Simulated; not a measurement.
C9H28Si13 (Si13C9 zinc blende ring sphere)

C9H28Si13 (Si13C9 zinc blende ring sphere), 50 atoms.

Geometry: PBE-D4/def2-SVP; not at a stationary point (largest force 0.5 eV/Å).

Computed with RKS PBE0-D4/def2-TZVP.

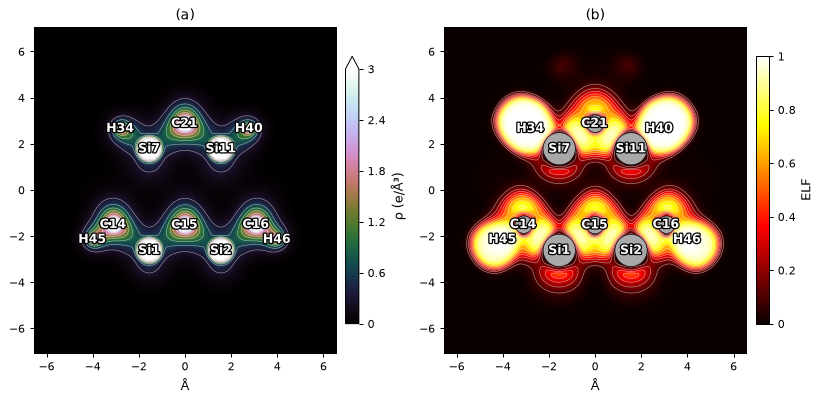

Figure 1. (a) total electron density; (b) ELF on the plane of atoms Si1, C15 and Si2. Grey discs cover the atomic cores in the ELF map.

Read the bonding off the picture.

Answer. The section cuts through Si, C and H sites. C–Si (1.90 Å): ρ at the midpoint is about 0.89 e/Å³; the ELF peaks at about 0.95 between the atoms (a covalent bond). C–H (1.11 Å): the density is about 1.8 e/Å³ at the midpoint; the ELF climbs to about 1 towards the hydrogen, as it does in any bond to H; an ordinary covalent bond to hydrogen. Si–H (1.51 Å): ρ at the midpoint is about 0.79 e/Å³; the ELF climbs to about 1 towards the hydrogen.

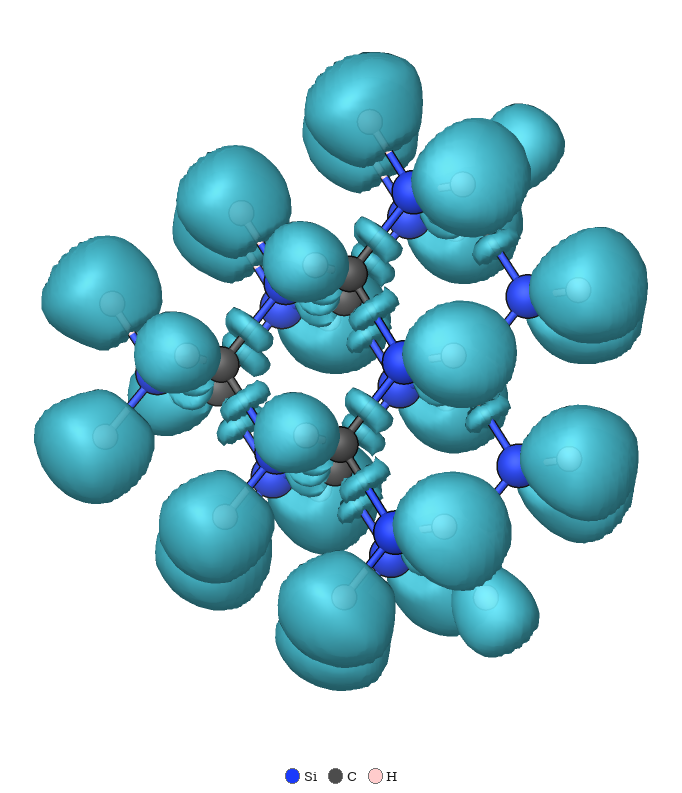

Figure 2. Isosurface of the ELF at 0.85 (cyan), seen at a tilt. Core shells and regions of very low density are left out.

Where are the electrons localised?

Answer. The surface consists of 30 regions between bonded C–Si atoms (shared pairs) and 28 regions around hydrogen nuclei.

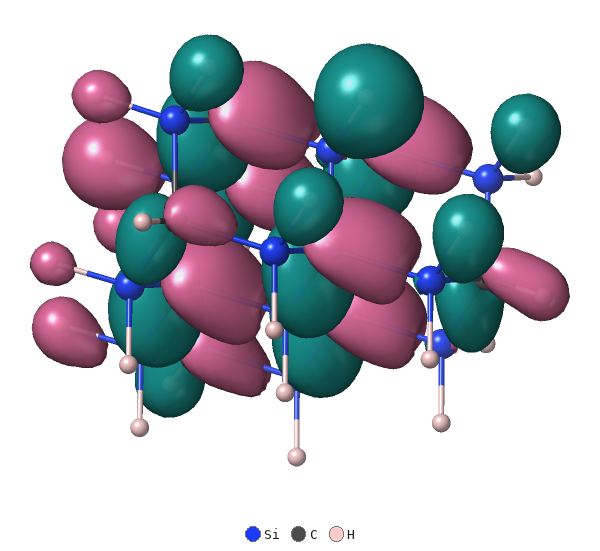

Figure 3. The HOMO at ±0.06 Å⁻³ᐟ² (teal and pink are the two phases), seen at an oblique angle.

What is the character of this orbital?

Answer. No atom holds more than about 10 % of it (Hirshfeld); by element the shares are C 45 %, Si 35 % and H 20 %. It is one of a degenerate set, so its orientation is arbitrary. Its energy is −7.69 eV.

The PBE0-D4/def2-TZVP single point behind this (50 atoms in its input) took 21 s (wall time) on one NVIDIA H100 GPU, with 2 threads of AMD EPYC 7R13. Command: `dft run in.yaml --threads 2 --pin off --events-out ev --progress --plain --max-ram 32768MiB --backend cuda --devices 0, --max-vram 18GiB`. The host and GPU were shared, so the time is rough. The program was a development build.
